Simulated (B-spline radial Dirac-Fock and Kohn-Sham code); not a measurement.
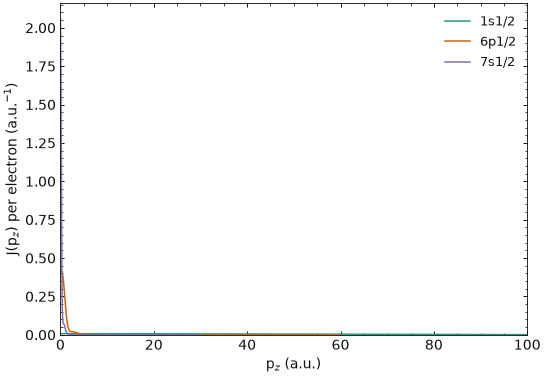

Compton profiles of the subshells 1s1/2, 6p1/2 and 7s1/2, per electron. System: the thorium atom ([Rn] 5f2 7s2), which is not the ground configuration. Method: the impulse approximation on Dirac–Fock orbitals (average of configuration) (computed with a B-spline radial atomic code). Open shells are averaged over j.

> Which of them has the largest mean momentum?

1s1/2, ⟨p⟩ = 107 a.u.
